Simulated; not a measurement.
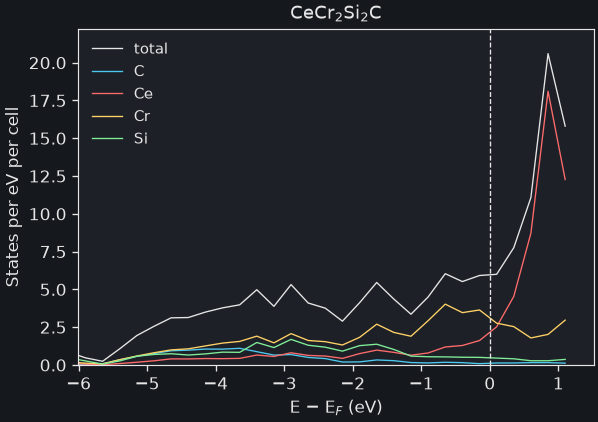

Density of states. Energies are counted from the Fermi level. The partial curves are projected on Löwdin-orthogonalised atomic shells.

System: CeCr₂Si₂C, space group P1, 6 atoms in the cell, a distorted cell.

```cif
data_structure
_symmetry_space_group_name_H-M 'P1'
_symmetry_Int_Tables_number 1
_cell_length_a 3.8677
_cell_length_b 4.0932
_cell_length_c 5.2330
_cell_angle_alpha 86.875
_cell_angle_beta 88.274
_cell_angle_gamma 89.195
_cell_volume 82.68
loop_
_atom_site_label
_atom_site_type_symbol
_atom_site_symmetry_multiplicity
_atom_site_Wyckoff_symbol
_atom_site_fract_x
_atom_site_fract_y
_atom_site_fract_z
_atom_site_occupancy
Ce1 Ce 1 a 0.06675 0.96905 0.02395 1
Si1 Si 1 a 0.51678 0.48190 0.79843 1
Si2 Si 1 a 0.53953 0.48410 0.22787 1
Cr1 Cr 1 a 0.94296 0.56005 0.44562 1
Cr2 Cr 1 a 0.44903 0.01122 0.44746 1
C1 C 1 a 0.97096 0.96976 0.50486 1
```

Level of theory: DFT with PBE, PAW plane waves, spin-polarised, 5×5×4 k mesh, 420 eV cutoff, Fermi-Dirac smearing of 0.1 eV.

Question: Metal or insulator, and how many states lie at the Fermi level?

Answer: It is a metal. The density of states at the Fermi level is about 6 per eV and cell (mean within 0.25 eV), or 0.99 per atom.

Question: Which states dominate at the Fermi level?

Answer: By projected weight, the states within 0.3 eV of the Fermi level are Cr (55 %) and Ce (35 %).

Question: Where is the tallest peak in the window, and which states make it?

Answer: The tallest peak in the window is at 0.8 eV; by projected weight it is Ce (90 %).

The run may have settled in a state above the lowest, so this need not be the ground state. The cell is at 19 GPa in this functional.

The run behind this (6 atoms in its input) took 31 s of wall time on one thread (processor not recorded). The program was a development build.
